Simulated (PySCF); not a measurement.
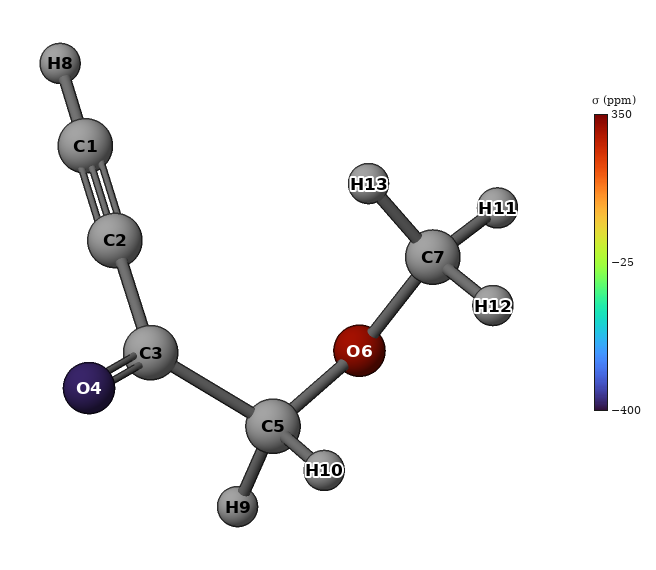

Atoms are coloured by their isotropic NMR shieldings (O only, the others grey). Geometry: an end point of a reaction path computed with GFN2-xTB. Method: GIAO PBE0/pcSseg-1 NMR shielding, non-relativistic, gas phase (PySCF 2.14.0).

List the isotropic NMR shieldings of the O atoms.

```
atom  σ (ppm)
  O4   −380.3
  O6    316.8
```

The PBE0/pcSseg-1 NMR shielding run behind this (13 atoms in its input) needed 25 s (wall time) on one thread of Intel Xeon Platinum 8259CL, with a peak memory of 0.71 GiB. The host was shared with other jobs.
